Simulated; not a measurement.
# Foreign atoms in AlN: formation energies and levels

Foreign atoms in AlN (F4̄3m): In on an Al site (In_Al); Sc on an Al site (Sc_Al); Cu on an Al site (Cu_Al); Au on an Al site (Au_Al); Ca on an Al site (Ca_Al); Mn on an Al site (Mn_Al). All were run with r²SCAN. Each line is the lowest formation energy of one defect, its slope the charge, its dots the transition levels. Chemical potentials are those of the pure elements.

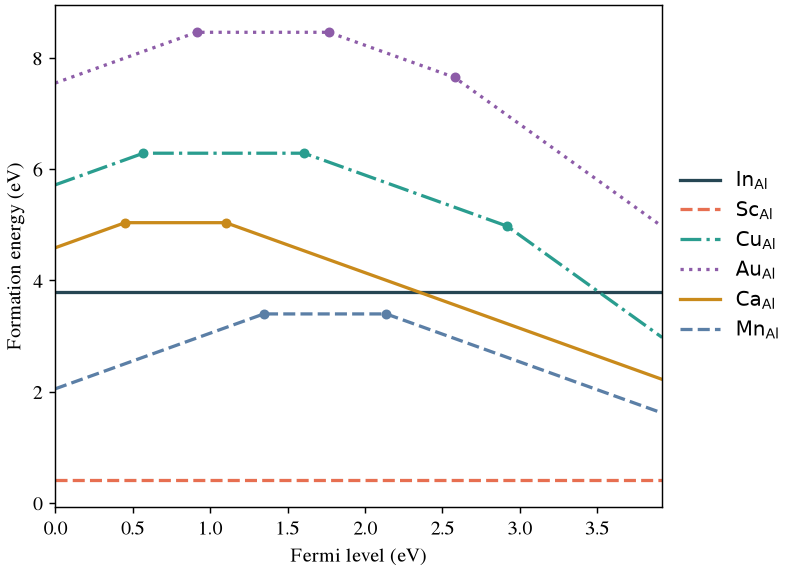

Cu_Al, Au_Al, Ca_Al and Mn_Al can act either way, depending on the Fermi level.

| defect | charge states | transition levels above the valence edge (eV) |
| --- | --- | --- |
| In_Al | 0 to −1 | none, 0 throughout |
| Sc_Al | 0 to −1 | none, 0 throughout |
| Cu_Al | +1 to −2 | +1/0 at 0.57, 0/−1 at 1.61 and −1/−2 at 2.92 |
| Au_Al | +1 to −2 | +1/0 at 0.91, 0/−1 at 1.77 and −1/−2 at 2.58 |
| Ca_Al | +1 to −1 | +1/0 at 0.45 and 0/−1 at 1.10 |
| Mn_Al | +1 to −1 | +1/0 at 1.35 and 0/−1 at 2.14 |

Charged states carry finite-size corrections of up to 0.86 eV. The gap is 3.92 eV in r²SCAN, as a rule still less than the measured one. The host's structure is taken as given; whether AlN has it at room conditions isn't tested. Compounds of the foreign elements can set lower chemical potentials, which raises each defect's energy by an amount of its own and leaves its levels alone; so compare slopes and levels rather than heights.

Unless a measurement is named, the values are calculated.

Wall times in the study that this comes from, which may hold more runs than are used here, on shared hosts:

| run | level | formula | atoms | charge | k-mesh | cutoff | hardware | runs | wall time |
| --- | --- | --- | --- | --- | --- | --- | --- | --- | --- |
| relaxation of atoms | r2SCAN, spin-polarised | various | 54 | -2 to +1 | 1×1×1 | 500 eV | 4 threads of Arm Neoverse V1 | 14 | 1.7 to 8 min each |
| relaxation of atoms | r2SCAN | various | 54 | -2 to +1 | 1×1×1 | 500 eV | 4 threads of Arm Neoverse V1 | 6 | 44 s to 5.6 min each |
| relaxation of atoms and bands | r2SCAN | AlN | 2 | 0 | 3×3×3 | 500 eV | 4 threads of Arm Neoverse V1 | 4 | 2.1 to 2.4 s each |
| SCF and fields at the nuclei, from a saved state | r2SCAN, spin-polarised | various | 54 | -2 to +1 | 2×2×2 | 500 eV | 4 threads of Arm Neoverse V1 | 14 | 1.9 to 15 min each |
| SCF, from a saved state | r2SCAN | various | 54 | -2 to +1 | 2×2×2 | 500 eV | 4 threads of Arm Neoverse V1 | 17 | 37 to 59 s each |
| SCF and bands | r2SCAN | AlN | 2 | 0 | 6×6×6 | 500 eV | 4 threads of Arm Neoverse V1 | 4 | 1.6 to 1.8 s each |
| place-levels (post-processing) | r2SCAN | various | 54 | 0 | – | – | 4 threads of Arm Neoverse V1 | 4 | 0.21 to 1.3 s each |
| relaxation of atoms | r2SCAN | Al26CuN27; Al26AuN27 | 54 | -2 to 0 | 1×1×1 | 500 eV | 4 threads of Arm Neoverse V2 | 4 | 53 s to 3.1 min each |
| relaxation of atoms | r2SCAN, spin-polarised | Al26CuN27; Al26AuN27 | 54 | -1 to +1 | 1×1×1 | 500 eV | 4 threads of Arm Neoverse V2 | 8 | 93 s to 4.6 min each |
| relaxation of atoms and bands | r2SCAN | AlN | 2 | 0 | 3×3×3 | 500 eV | 4 threads of Arm Neoverse V2 | 2 | 1.7 to 1.8 s each |
| SCF, from a saved state | r2SCAN | Al26CuN27; Al26AuN27 | 54 | -2 to 0 | 2×2×2 | 500 eV | 4 threads of Arm Neoverse V2 | 12 | 38 to 49 s each |
| SCF and fields at the nuclei, from a saved state | r2SCAN, spin-polarised | Al26CuN27; Al26AuN27 | 54 | -1 to +1 | 2×2×2 | 500 eV | 4 threads of Arm Neoverse V2 | 8 | 99 s to 2.9 min each |
| SCF and bands | r2SCAN | AlN | 2 | 0 | 6×6×6 | 500 eV | 4 threads of Arm Neoverse V2 | 2 | 1.3 to 1.4 s each |
| place-levels (post-processing) | r2SCAN | Al26CuN27; Al26AuN27 | 54 | 0 | – | – | 4 threads of Arm Neoverse V2 | 2 | 0.52 s each |
| SCF, from a saved state | r2SCAN, spin-polarised | CaAl26N27 | 54 | 0 | 2×2×2 | 500 eV | 4 threads of Arm Neoverse V1 | 3 | 2.2 to 3.1 min each |

Each time is that of one step. Some steps read the files of earlier runs, which need not all be listed here.
